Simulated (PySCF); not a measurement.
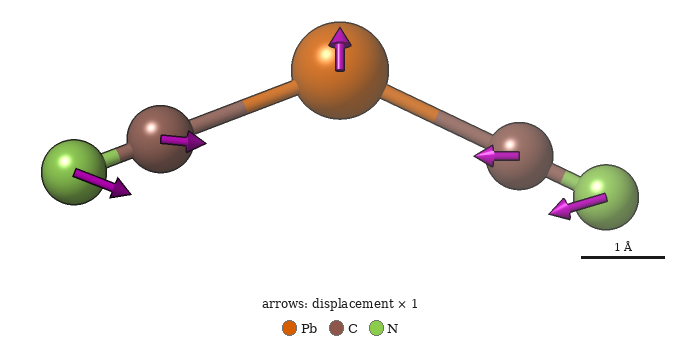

A relaxation of PbC2N2. The starting structure is drawn; purple arrows show the displacements, at their true length. The two geometries are superimposed by the best rigid fit.

The picture is a ball-and-stick view, seen at a tilt.

The calculation used RKS PBE0, Pb def2-SVP with ECP60, C def2-SVP, N def2-SVP; non-relativistic Hamiltonian with scalar-relativistic core potentials; density fitting (PySCF 2.14.0).

Input file:
```
mol = gto.M(atom='''
Pb     0.00000     0.00000    -0.24944
C      2.21120    -0.00000     0.74016
N      3.27910    -0.00000     1.21806
C     -2.21120     0.00000     0.74016
N     -3.27910     0.00000     1.21806''',
    basis={'Pb': 'def2-SVP', 'C': 'def2-SVP', 'N': 'def2-SVP'},
    ecp={'Pb': 'def2-SVP'},
    charge=0, spin=0)
mf = dft.RKS(mol, xc='PBE0')
mf.grids.atom_grid = (50, 194)  # f atoms: at least (60, 302), unpruned
mf = mf.density_fit()  # Pb def2-universal-JKFIT, C def2-universal-JKFIT, N def2-universal-JKFIT
mf.conv_tol = 1e-08; mf.max_cycle = 55
mf.kernel(dm0)
# quasi-Newton relaxation in Cartesian coordinates to a largest gradient under 0.00045 Eh/bohr, steps kept in the point group
```

Run as
```bash
OMP_NUM_THREADS=2 python run.py
```

What happened in the run?

The energy falls by 18.6 kcal/mol in 13 geometry steps. The largest force component goes from 0.99 to 0.0049 eV/Å. The largest moves after the best rigid fit, 0.76 Å, are those of N3 and N5. Largest moves by element: N 0.76 Å, C 0.58 Å, Pb 0.57 Å. Among the contacts that change: Pb1–C2 2.423 → 2.281 Å, C2–N3 1.170 → 1.164 Å. Among the angles between lasting bonds that change: C2–Pb1–C4 131.8° → 91.7°, Pb1–C2–N3 180.0° → 173.1°. Cost: 23 s on 2 threads of Arm Neoverse V1 (shared host), peak memory 0.56 GiB.
